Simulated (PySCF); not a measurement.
# How the numerical set-up moves the result for HI

The method stays; parts of the set-up, such as the basis or the Hamiltonian, are changed.

Program: PySCF 2.14.0. Level of theory: method and basis as typed in the scripts. These are calculated values, not measurements.

6 further runs of the same task are left out: 2 for a known fault of the program, 4 that didn't finish.

### Step 1. The system as given

HI: 2 atoms, charge 0, spin multiplicity 1.

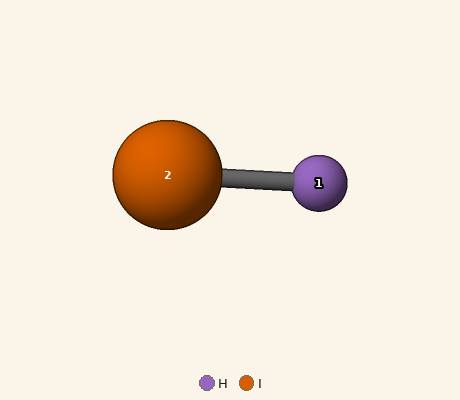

Start geometry, drawn with hydrogen purple, iodine orange; atoms are numbered from 1 in the order of the file.

### Step 2. The base run

The input, input.py:

```python
from pyscf import gto, scf, mp

mol = gto.M(
    atom='H 0 0 0; I 0 0 1.63',
    basis='def2-svp',
    ecp={'I': 'def2-svp'},
    charge=0,
    spin=0,
    symmetry=True,
    verbose=4,
)
mf = scf.UHF(mol)
mf.kernel()
mp.MP2(mf, frozen=4).kernel()
mf.dip_moment()
print('orbital energies (hartree):', [e[max(0, n-3):n+3].round(4) for e, n in zip(mf.mo_energy, mol.nelec)])
```

Run with:

```sh
OMP_NUM_THREADS=1 python input.py
```

The log of this run is left out.

It gives: E(SCF) = -297.231241 Eh, 11 cycles, E(MP2) − E(SCF) = -0.12859 Eh, μ = 0.66 D (of the SCF density).

The bond length is a typed value, not an optimised one.

### Step 3. Sto-3g (core potential off)

Edit 1 changes basis set: def2-svp → sto-3g; core potential: on → off; frozen orbitals: 4 → 18. The core potential changes with it: totals don't compare.

input.py, as its differences from that of step 2:

```diff
@@ -4,4 +4,3 @@
     atom='H 0 0 0; I 0 0 1.63',
-    basis='def2-svp',
-    ecp={'I': 'def2-svp'},
+    basis='sto-3g',
     charge=0,
@@ -13,3 +12,3 @@
 mf.kernel()
-mp.MP2(mf, frozen=4).kernel()
+mp.MP2(mf, frozen=18).kernel()
 mf.dip_moment()
```

Run with:

```sh
OMP_NUM_THREADS=1 python input.py
```

The log of the run, cut to the lines that bear on the results:

```text
[lines on the frontier levels of each cycle are left out]
PySCF version 2.14.0

[INPUT] verbose = 4
[INPUT] num. atoms = 2
[INPUT] num. electrons = 54
[INPUT] charge = 0
[INPUT] spin (= nelec alpha-beta = 2S) = 0
[INPUT] symmetry True subgroup None
[INPUT] Mole.unit = angstrom
[INPUT] Symbol           X                Y                Z      unit          X                Y                Z       unit  Magmom
[INPUT]  1 H      0.000000000000   0.000000000000   0.000000000000 AA    0.000000000000   0.000000000000   0.000000000000 Bohr   0.0
[INPUT]  2 I      0.000000000000   0.000000000000   1.630000000000 AA    0.000000000000   0.000000000000   3.080253583041 Bohr   0.0

nuclear repulsion = 17.2063755697914
point group symmetry = Coov
symmetry origin: [0.         0.         3.02321185]
symmetry axis x: [1. 0. 0.]
symmetry axis y: [0. 1. 0.]
symmetry axis z: [0. 0. 1.]
num. orbitals of irrep A1 = 12
num. orbitals of irrep E1x = 6
num. orbitals of irrep E1y = 6
num. orbitals of irrep E2x = 2
num. orbitals of irrep E2y = 2
number of shells = 12
number of NR pGTOs = 84
number of NR cGTOs = 28
basis = sto-3g
ecp = {}

******** <class 'pyscf.scf.uhf_symm.SymAdaptedUHF'> ********
method = SymAdaptedUHF
initial guess = minao
damping factor = 0
level_shift factor = 0
DIIS = <class 'pyscf.scf.diis.CDIIS'>
diis_start_cycle = 1
diis_space = 8
diis_damp = 0
SCF conv_tol = 1e-09
SCF conv_tol_grad = None
SCF max_cycles = 50
direct_scf = True
direct_scf_tol = 1e-13
number electrons alpha = 27  beta = 27
Freeze 0 electrons in irreps []
    54 free electrons in irreps A1 E1x E1y E2x E2y
Set gradient conv threshold to 3.16228e-05
init E= -6828.86653231213
cycle= 1 E= -6851.20507806637  delta_E= -22.3  |g|= 0.199  |ddm|= 1.04
cycle= 2 E= -6851.25397817147  delta_E= -0.0489  |g|= 0.0146  |ddm|= 0.497
cycle= 3 E= -6851.25422073717  delta_E= -0.000243  |g|= 0.00188  |ddm|= 0.0303
cycle= 4 E= -6851.25422632036  delta_E= -5.58e-06  |g|= 0.000647  |ddm|= 0.00568
cycle= 5 E= -6851.25422753258  delta_E= -1.21e-06  |g|= 0.000408  |ddm|= 0.0024
cycle= 6 E= -6851.25422832523  delta_E= -7.93e-07  |g|= 1.21e-05  |ddm|= 0.00401
cycle= 7 E= -6851.25422832544  delta_E= -2.08e-10  |g|= 2.95e-06  |ddm|= 3.29e-05
Extra cycle  E= -6851.25422832545  delta_E= -1.36e-11  |g|= 1.14e-06  |ddm|= 8.01e-06
converged SCF energy = -6851.25422832545  <S^2> = 1.8317792e-11  2S+1 = 1

******** <class 'pyscf.mp.ump2.UMP2'> ********
nocc = (np.int64(9), np.int64(9)), nmo = (10, 10)
frozen orbitals 18
E(UMP2) = -6851.26807203905  E_corr = -0.0138437136031171
E(SCS-UMP2) = -6851.27084078177  E_corr = -0.0166124563237405
E_corr(same-spin) = 0
E_corr(oppo-spin) = -0.0138437136031171
Dipole moment(X, Y, Z, Debye):  0.00000,  0.00000, -1.34132
orbital energies (hartree): [array([-0.4309, -0.2921, -0.2921,  0.3286]), array([-0.4309, -0.2921, -0.2921,  0.3286])]
```

Run time: 0.66 s. Hardware: 1 thread of Arm Neoverse V2, shared host.

Result: E(SCF) = -6851.254228 Eh, 7 cycles, E(MP2) − E(SCF) = -0.01384 Eh, μ = 1.34 D (of the SCF density).

No relativity is included for the heavy element.

### Step 4. 3-21g (core potential off)

Edit 2 changes basis set: def2-svp → 3-21g; core potential: on → off; frozen orbitals: 4 → 18. The core potential changes with it: totals don't compare.

input.py, as its differences from that of step 2:

```diff
@@ -4,4 +4,3 @@
     atom='H 0 0 0; I 0 0 1.63',
-    basis='def2-svp',
-    ecp={'I': 'def2-svp'},
+    basis='3-21g',
     charge=0,
@@ -13,3 +12,3 @@
 mf.kernel()
-mp.MP2(mf, frozen=4).kernel()
+mp.MP2(mf, frozen=18).kernel()
 mf.dip_moment()
```

Run with:

```sh
OMP_NUM_THREADS=1 python input.py
```

The log of the run:

```text
[lines on the frontier levels of each cycle are left out]
PySCF version 2.14.0

[INPUT] verbose = 4
[INPUT] num. atoms = 2
[INPUT] num. electrons = 54
[INPUT] charge = 0
[INPUT] spin (= nelec alpha-beta = 2S) = 0
[INPUT] symmetry True subgroup None
[INPUT] Mole.unit = angstrom
[INPUT] Symbol           X                Y                Z      unit          X                Y                Z       unit  Magmom
[INPUT]  1 H      0.000000000000   0.000000000000   0.000000000000 AA    0.000000000000   0.000000000000   0.000000000000 Bohr   0.0
[INPUT]  2 I      0.000000000000   0.000000000000   1.630000000000 AA    0.000000000000   0.000000000000   3.080253583041 Bohr   0.0

nuclear repulsion = 17.2063755697914
point group symmetry = Coov
symmetry origin: [0.         0.         3.02321185]
symmetry axis x: [1. 0. 0.]
symmetry axis y: [0. 1. 0.]
symmetry axis z: [0. 0. 1.]
num. orbitals of irrep A1 = 15
num. orbitals of irrep E1x = 7
num. orbitals of irrep E1y = 7
num. orbitals of irrep E2x = 2
num. orbitals of irrep E2y = 2
number of shells = 15
number of NR pGTOs = 84
number of NR cGTOs = 33
basis = 3-21g
ecp = {}

******** <class 'pyscf.scf.uhf_symm.SymAdaptedUHF'> ********
method = SymAdaptedUHF
initial guess = minao
damping factor = 0
level_shift factor = 0
DIIS = <class 'pyscf.scf.diis.CDIIS'>
diis_start_cycle = 1
diis_space = 8
diis_damp = 0
SCF conv_tol = 1e-09
SCF conv_tol_grad = None
SCF max_cycles = 50
direct_scf = True
direct_scf_tol = 1e-13
number electrons alpha = 27  beta = 27
Freeze 0 electrons in irreps []
    54 free electrons in irreps A1 E1x E1y E2x E2y
Set gradient conv threshold to 3.16228e-05
init E= -6869.98602310331
cycle= 1 E= -6887.85018417723  delta_E= -17.9  |g|= 0.153  |ddm|= 0.923
cycle= 2 E= -6887.87071251141  delta_E= -0.0205  |g|= 0.0256  |ddm|= 0.395
cycle= 3 E= -6887.87124062516  delta_E= -0.000528  |g|= 0.00465  |ddm|= 0.0703
cycle= 4 E= -6887.8712685715  delta_E= -2.79e-05  |g|= 0.000647  |ddm|= 0.0169
cycle= 5 E= -6887.87126911189  delta_E= -5.4e-07  |g|= 0.000181  |ddm|= 0.00197
cycle= 6 E= -6887.87126920139  delta_E= -8.95e-08  |g|= 0.00012  |ddm|= 0.000629
cycle= 7 E= -6887.87126928165  delta_E= -8.03e-08  |g|= 3.35e-05  |ddm|= 0.00107
cycle= 8 E= -6887.87126928767  delta_E= -6.02e-09  |g|= 3.44e-06  |ddm|= 0.00037
cycle= 9 E= -6887.87126928769  delta_E= -1.73e-11  |g|= 9.63e-07  |ddm|= 2e-05
Extra cycle  E= -6887.87126928769  delta_E= -3.64e-12  |g|= 4.77e-07  |ddm|= 2.98e-06
converged SCF energy = -6887.87126928769  <S^2> = 4.2987836e-12  2S+1 = 1

******** <class 'pyscf.mp.ump2.UMP2'> ********
nocc = (np.int64(9), np.int64(9)), nmo = (15, 15)
frozen orbitals 18
E(UMP2) = -6887.90605201619  E_corr = -0.03478272849926
E(SCS-UMP2) = -6887.90900355755  E_corr = -0.0377342698624369
E_corr(same-spin) = -0.00462115885000972
E_corr(oppo-spin) = -0.0301615696492503
Dipole moment(X, Y, Z, Debye):  0.00000,  0.00000, -0.88167
orbital energies (hartree): [array([-0.5194, -0.3813, -0.3813,  0.1115,  0.5195,  0.5493]), array([-0.5194, -0.3813, -0.3813,  0.1115,  0.5195,  0.5493])]
```

Run time: 0.69 s. Hardware: 1 thread of Arm Neoverse V2, shared host.

Outcome: E(SCF) = -6887.871269 Eh, 9 cycles, E(MP2) − E(SCF) = -0.03478 Eh, μ = 0.88 D (of the SCF density).

No relativity is included for the heavy element.

### Step 5. Side by side

```csv
run,E(SCF) (hartree),from base (eV),cycles,gap (eV),SCF dipole (D),functions,after the SCF
base,-297.231241,0,11,13.03,0.66,31,"MP2 correlation -3.499 eV, core frozen"
sto-3g (core potential off),-6851.254228,not comparable,7,16.89,1.34,28,"MP2 correlation -0.377 eV, core frozen"
3-21g (core potential off),-6887.871269,not comparable,9,13.41,0.88,33,"MP2 correlation -0.946 eV, core frozen"
```

Wall time on 1 thread of Arm Neoverse V2, shared host, start-up included: base 0.74 s; sto-3g (core potential off) 0.66 s; 3-21g (core potential off) 0.69 s.

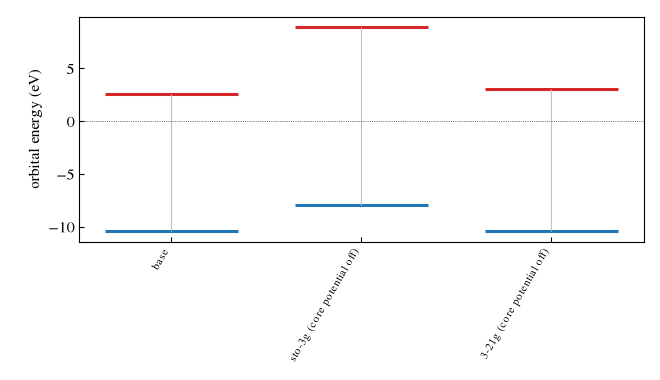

Frontier levels by run: filled blue, empty red.

In words: Total energies from different bases, Hamiltonians or methods carry different errors, so properties are taken as differences within one set-up.
